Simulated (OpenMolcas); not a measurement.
Run report: Th⁺, multiconfigurational calculation (part 2 of 2)

The same run, continued: Th⁺. Method: state-averaged CASSCF, active space 3 electrons in the shells 6d 7s, basis ANO-RCC-VTZP, DKH2 scalar Hamiltonian, spin-orbit coupling by RASSI with atomic mean-field integrals (OpenMolcas).

Output (extracts), continued:
```
--- RASSI ---
SPIN-FREE ENERGIES:
  (Shifted by EMIN (a.u.) =     -26420.3722032331)

 SF State       Relative EMIN(au)   Rel lowest level(eV)    D:o, cm**(-1)      L_eff

     1             0.0000000000        0.0000000000              0.0000         2.0
     2             0.0000000000        0.0000000000              0.0000         2.0
     3             0.0000000000        0.0000000000              0.0000         2.0
     4             0.0000000000        0.0000000000              0.0000         2.0
     5             0.0000000000        0.0000000000              0.0000         2.0
    71             0.0020912265        0.0569051729            458.9712         3.0
    72             0.0020912265        0.0569051729            458.9712         3.0
    73             0.0020912265        0.0569051729            458.9712         3.0
    74             0.0020912265        0.0569051729            458.9712         3.0
    75             0.0020912265        0.0569051729            458.9712         3.0
    76             0.0020912265        0.0569051729            458.9712         3.0
    77             0.0020912265        0.0569051729            458.9712         3.0
     6             0.0287669242        0.7827878848           6313.6101         1.0
     7             0.0287669242        0.7827878848           6313.6101         1.0
     8             0.0287669242        0.7827878848           6313.6101         1.0
    78             0.0326254394        0.8877834316           7160.4563         1.0
    79             0.0326254394        0.8877834316           7160.4563         1.0
    80             0.0326254394        0.8877834316           7160.4563         1.0
    81             0.0357913447        0.9739321059           7855.2922         3.0
    82             0.0357913447        0.9739321059           7855.2922         3.0
    83             0.0357913447        0.9739321059           7855.2922         3.0
    84             0.0357913447        0.9739321059           7855.2922         3.0
    85             0.0357913447        0.9739321059           7855.2922         3.0
    86             0.0357913447        0.9739321059           7855.2922         3.0
    87             0.0357913447        0.9739321059           7855.2922         3.0
    13             0.0431608573        1.1744667579           9472.7132         4.0
    14             0.0431608573        1.1744667579           9472.7132         4.0
    15             0.0431608573        1.1744667579           9472.7132         4.0
     9             0.0431608573        1.1744667579           9472.7132         4.0
    10             0.0431608573        1.1744667579           9472.7132         4.0
    11             0.0431608573        1.1744667579           9472.7132         4.0
    12             0.0431608573        1.1744667579           9472.7132         4.0
    16             0.0431608573        1.1744667579           9472.7132         4.0
    17             0.0431608573        1.1744667579           9472.7132         4.0
    18             0.0449431813        1.2229662648           9863.8881         3.0
    19             0.0449431813        1.2229662648           9863.8881         3.0
    20             0.0449431813        1.2229662648           9863.8881         3.0
    21             0.0449431813        1.2229662648           9863.8881         3.0
    22             0.0449431813        1.2229662648           9863.8881         3.0
    23             0.0449431813        1.2229662648           9863.8881         3.0
Eigenvalues of complex Hamiltonian:
   -----------------------------------
  (Shifted by EMIN (a.u.) =     -26420.3722032331)

 SO State       Relative EMIN(au)   Rel lowest level(eV)    D:o, cm**(-1)     J-value

     1            -0.0182311214        0.0000000000              0.0000         1.0
     2            -0.0182311214        0.0000000000              0.0000         1.0
     3            -0.0182311214        0.0000000001              0.0000         1.3
     4            -0.0182311214        0.0000000001              0.0000         1.3
     5            -0.0100986041        0.2212970700           1784.8812         2.1
     6            -0.0100986041        0.2212970699           1784.8812         1.3
     7            -0.0100986041        0.2212970699           1784.8812         1.5
     8            -0.0100986041        0.2212970700           1784.8812         2.1
     9            -0.0100986041        0.2212970699           1784.8812         2.3
    10            -0.0100986041        0.2212970699           1784.8812         2.3
    11            -0.0060515289        0.3314235959           2673.1116         1.3
    12            -0.0060515290        0.3314235943           2673.1116         1.0
    13            -0.0060515290        0.3314235943           2673.1116         1.0
    14            -0.0060515289        0.3314235959           2673.1116         1.3
    15             0.0011948511        0.5286076431           4263.5082         2.6
    16             0.0011948511        0.5286076431           4263.5082         2.5
    17             0.0011948511        0.5286076431           4263.5082         1.8
    18             0.0011948511        0.5286076431           4263.5082         3.2
    19             0.0011948511        0.5286076431           4263.5082         2.4
    20             0.0011948511        0.5286076431           4263.5082         3.0
    21             0.0011948511        0.5286076432           4263.5082         3.2
    22             0.0011948511        0.5286076432           4263.5082         3.2
    23             0.0041025439        0.6077299954           4901.6730         2.1
    24             0.0041025439        0.6077299954           4901.6730         2.1
    25             0.0041025439        0.6077299954           4901.6730         2.1
    26             0.0041025440        0.6077299954           4901.6730         1.7
    27             0.0041025439        0.6077299954           4901.6730         2.0
    28             0.0041025440        0.6077299954           4901.6730         1.8
    29             0.0118012861        0.8172234417           6591.3516         3.8
    30             0.0118012861        0.8172234416           6591.3516         2.5
    31             0.0118012861        0.8172234417           6591.3516         3.4
    32             0.0118012861        0.8172234417           6591.3516         3.9
    33             0.0118012861        0.8172234416           6591.3516         2.2
    34             0.0118012861        0.8172234418           6591.3516         3.8
    35             0.0118012861        0.8172234417           6591.3516         3.5
    36             0.0118012861        0.8172234418           6591.3516         3.8
    37             0.0118012861        0.8172234419           6591.3516         4.2
    38             0.0118012861        0.8172234419           6591.3516         4.2
    39             0.0192782492        1.0206819736           8232.3553         1.3
    40             0.0192782492        1.0206819736           8232.3553         1.3
    41             0.0192782492        1.0206819737           8232.3553         1.0
Weights of the five most important spin-orbit-free states for each spin-orbit state.

 SO State  Total energy (au)           Spin-free states, spin, and weights
 -------------------------------------------------------------------------------------------------------
    1        -0.018231      77 1.5  0.1605   76 1.5  0.1373   75 1.5  0.1357    2 0.5  0.1137    1 0.5  0.1113
    2        -0.018231      77 1.5  0.1601   75 1.5  0.1394   76 1.5  0.1316    1 0.5  0.1165    2 0.5  0.1083
    3        -0.018231      72 1.5  0.1769   71 1.5  0.1747    5 0.5  0.1301    3 0.5  0.1257   73 1.5  0.0925
    4        -0.018231      72 1.5  0.1773   71 1.5  0.1745    3 0.5  0.1288    5 0.5  0.1257   73 1.5  0.0919
    5        -0.010099      77 1.5  0.1794   75 1.5  0.1502   76 1.5  0.1299   74 1.5  0.1022   73 1.5  0.0830
    6        -0.010099      76 1.5  0.1792   77 1.5  0.1589   73 1.5  0.1097   75 1.5  0.1046   71 1.5  0.0878
    7        -0.010099      76 1.5  0.1662   77 1.5  0.1519   74 1.5  0.1390   73 1.5  0.1327   75 1.5  0.1224
    8        -0.010099      77 1.5  0.1761   75 1.5  0.1508   76 1.5  0.1338   74 1.5  0.1097   73 1.5  0.0854
    9        -0.010099      72 1.5  0.2009   71 1.5  0.2005   73 1.5  0.1454   74 1.5  0.1290   75 1.5  0.0836
   10        -0.010099      71 1.5  0.2084   72 1.5  0.2079   73 1.5  0.1286   74 1.5  0.1261    5 0.5  0.0794
   11        -0.006052       3 0.5  0.2098    5 0.5  0.2003   72 1.5  0.1014   71 1.5  0.1007    4 0.5  0.0576
   12        -0.006052       2 0.5  0.1829    1 0.5  0.1733    4 0.5  0.1660   77 1.5  0.0912   76 1.5  0.0812
```

Spin-orbit levels, grouped by J and assigned:

| Configuration | Level | E (cm⁻¹) | LS purity (%) | Landé g |
| --- | --- | --- | --- | --- |
| 6d² 7s | ⁴F₃/₂ | 0 | 63 | 0.552 |
| 6d² 7s | ⁴F₅/₂ | 1,785 | 80 | 1.057 |
| 6d² 7s | ²D₃/₂ | 2,673 | 56 | 0.659 |
| 6d² 7s | ⁴F₇/₂ | 4,264 | 98 | 1.236 |
| 6d² 7s | ²D₅/₂ | 4,902 | 75 | 1.177 |
| 6d² 7s | ⁴F₉/₂ | 6,591 | 96 | 1.326 |
| 6d³ | ⁴F₃/₂ | 8,232 | 88 | 0.455 |
| 6d³ | ²P₁/₂ | 8,586 | 69 | 1.268 |
| 6d² 7s | ⁴P₁/₂ | 9,623 | 71 | 2.121 |
| 6d³ | ⁴F₅/₂ | 9,716 | 93 | 1.034 |
| 6d³ | ²P₃/₂ | 9,758 | 72 | 1.353 |
| 6d² 7s | ⁴P₃/₂ | 10,670 | 84 | 1.647 |
| 6d³ | ⁴F₇/₂ | 11,170 | 76 | 1.157 |
| 6d² 7s | ⁴P₅/₂ | 11,850 | 89 | 1.555 |
| 6d² 7s | J = 9/2 (even, mixed) | 12,190 | 49 | 1.209 |
| 6d² 7s | ²F₅/₂ | 12,340 | 90 | 0.883 |
| 6d² 7s | ²G₇/₂ | 13,150 | 70 | 0.981 |
| 6d² 7s | ²F₇/₂ | 15,250 | 84 | 1.126 |
| 6d³ | J = 9/2 (even, mixed) | 15,370 | 51 | 1.223 |
| 6d² 7s | ²D₃/₂ | 16,830 | 78 | 0.961 |
| 6d³ | ⁴P₁/₂ | 17,360 | 96 | 2.594 |
| 6d² 7s | ²D₅/₂ | 18,120 | 85 | 1.235 |
| 6d³ | ⁴P₃/₂ | 18,650 | 74 | 1.569 |
| 6d³ | ⁴P₅/₂ | 19,140 | 92 | 1.568 |
| 6d³ | ²H₉/₂ | 19,830 | 78 | 0.957 |
| 6d³ | ²H₁₁/₂ | 22,140 | 100 | 1.091 |
| 6d³ | ²G₇/₂ | 22,850 | 95 | 0.900 |
| 6d³ | ²D₃/₂ | 24,720 | 89 | 0.829 |
| 6d³ | ²G₉/₂ | 25,180 | 79 | 1.085 |
| 6d³ | ²D₅/₂ | 26,680 | 94 | 1.196 |
| 6d³ | ²F₅/₂ | 30,750 | 92 | 0.886 |
| 6d² 7s | ²S₁/₂ | 30,790 | 73 | 1.682 |
| 6d³ | ²F₇/₂ | 31,140 | 99 | 1.141 |
| 6d² 7s | ²P₁/₂ | 34,490 | 75 | 1.010 |
| 6d² 7s | ²P₃/₂ | 35,950 | 92 | 1.305 |
| 6d³ | ²D₃/₂ | 40,130 | 98 | 0.804 |
| 6d³ | ²D₅/₂ | 40,390 | 92 | 1.186 |

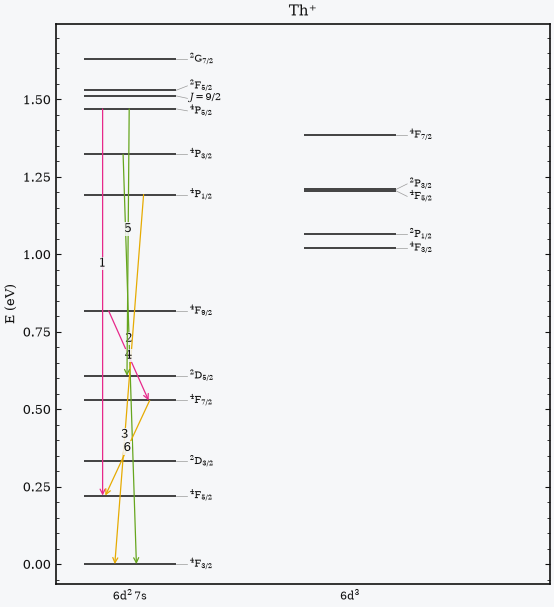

Fig. 2: Levels of Th⁺ with 6 numbered transitions. Rates are at computed energies.

```tsv
No.	Upper	Lower	Type	λ (vacuum)	A (s⁻¹)
1	6d² 7s ⁴P₅/₂	6d² 7s ⁴F₅/₂	M1	993 nm	0.24
2	6d² 7s ⁴P₃/₂	6d² 7s ⁴F₃/₂	M1	937 nm	0.35
3	6d² 7s ⁴P₁/₂	6d² 7s ⁴F₃/₂	E2	1040 nm	0.35
4	6d² 7s ⁴F₉/₂	6d² 7s ⁴F₇/₂	M1	4.30 µm	0.33
5	6d² 7s ⁴P₅/₂	6d² 7s ²D₅/₂	M1	1440 nm	0.37
6	6d² 7s ⁴F₇/₂	6d² 7s ⁴F₅/₂	M1	4.03 µm	0.53
```

Line 6 has the largest rate; it falls in the infrared region.

Input:
```
&GATEWAY
Coord
1

Th 0.0 0.0 0.0
Basis=ANO-RCC-VTZP
Group=XYZ
NoMove
AngMom=0.0 0.0 0.0
AMFI
&SEWARD
&RASSCF
FileOrb=start.orb
Symmetry=1
Spin=2
nActEl=3 0 0
Inactive=21 22
Ras2=6 0
CIRoot=70 70 1
SDav=70
CIMx=300
Iter=120 100
PrWF=0.3
OrbListing=Nothing
MaxOrb=0
Atom
>>> COPY $Project.JobIph JOB001
&RASSCF
FileOrb=start.orb
Symmetry=1
Spin=4
nActEl=3 0 0
Inactive=21 22
Ras2=6 0
CIRoot=20 20 1
SDav=20
CIMx=300
Iter=120 100
PrWF=0.3
OrbListing=Nothing
MaxOrb=0
Atom
CIOnly
>>> COPY $Project.JobIph JOB002
&RASSI
NrOfJobIphs=2 70 20
1 2 3 4 5 6 7 8 9 10 11 12 13 14 15 16 17 18 19 20 21 22 23 24 25 26 27
28 29 30 31 32 33 34 35 36 37 38 39 40 41 42 43 44 45 46 47 48 49 50 51
52 53 54 55 56 57 58 59 60 61 62 63 64 65 66 67 68 69 70
1 2 3 4 5 6 7 8 9 10 11 12 13 14 15 16 17 18 19 20
IphNames
JOB001
JOB002
EJob
SpinOrbit
DIPRint=1.0
SOCoupling=1000.0
Subsets=2
MEES
Property=10
'ANGMOM' 1 'ANGMOM' 2 'ANGMOM' 3 'MLTPL  1' 1 'MLTPL  1' 2 'MLTPL  1' 3
'AMFI' 1 'AMFI' 2 'AMFI' 3 'MLTPL  2' 6
SOProperty=3
'ANGMOM' 1 'ANGMOM' 2 'ANGMOM' 3
```

The file start.orb holds starting orbitals from an earlier step. A driver script formed the levels outside the program, from RASSI's spin-orbit matrix and the active-space energies, averaged over the components of each term or state.

Launched with:
```bash
OMP_NUM_THREADS=1 MOLCAS_MEM=1689 MOLCAS_PROJECT=a pymolcas a.inp > a.log  # once for each step of the input, in one work folder
```

Key numbers:

- outcome: converged
- lowest level: 6d² 7s ⁴F₃/₂
- first excited level: 6d² 7s ⁴F₅/₂, 1,785 cm⁻¹
- energy of the lowest spin-free term: −26420.37220 hartree
- energy of the lowest spin-orbit level: −26420.39043 hartree
- largest spread among components of a term: 0.0 cm⁻¹
- hardware: 1 thread of Intel Xeon @ 2.90GHz (Ice Lake), 12 GiB of memory available, shared host
- wall time: 79 s

Remarks:

Without dynamic correlation the gaps between configurations can be off by an electronvolt or more. Limits: single d shell misplaces d against s configurations; lowest computed level is not the listed ground level; only configurations of the active space are included.
